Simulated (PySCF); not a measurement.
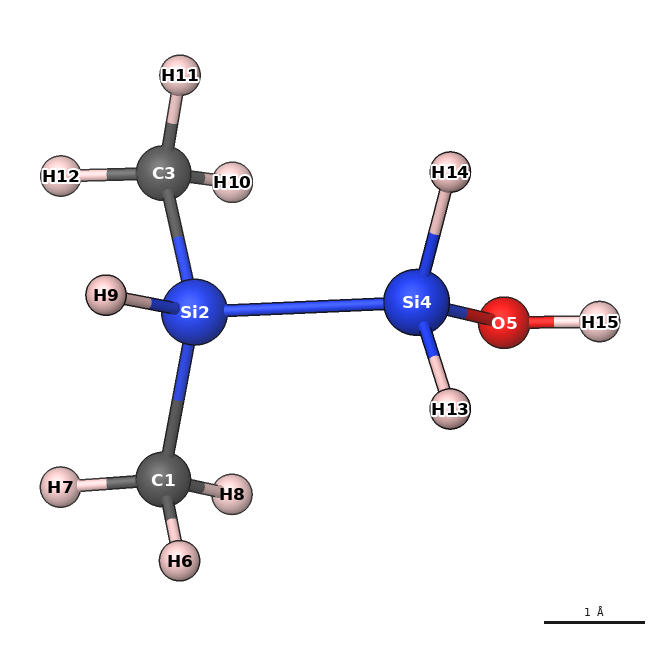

The computed structure is the end point of a PBE0-D3(BJ)/def2-SVP optimisation. No frequency run is at hand to confirm it as a minimum.

> How are the neighbours of atom 1 arranged?

C1 has 4 neighbours (Si2 at 1.88, H6 at 1.10, H7 at 1.10, H8 at 1.10 Å); the arrangement is tetrahedral.

> How are the neighbours of atom 5 arranged?

O5 has 2 neighbours (Si4 at 1.68, H15 at 0.96 Å); the arrangement is bent.

> How are the neighbours of atom 4 arranged?

Si4 has 4 neighbours (Si2 at 2.34, O5 at 1.68, H13 at 1.50, H14 at 1.50 Å); the arrangement is tetrahedral.

> How are the neighbours of atom 2 arranged?

Si2 has 4 neighbours (C1 at 1.88, C3 at 1.88, Si4 at 2.34, H9 at 1.50 Å); the arrangement is tetrahedral.

> What is the dihedral angle C1–Si2–Si4–O5?

60° in size, that is gauche.

Timing: the PBE0-D3(BJ)/def2-SVP geometry optimisation behind this (15 atoms in its input) took 28 s of wall time on one thread (processor not recorded).
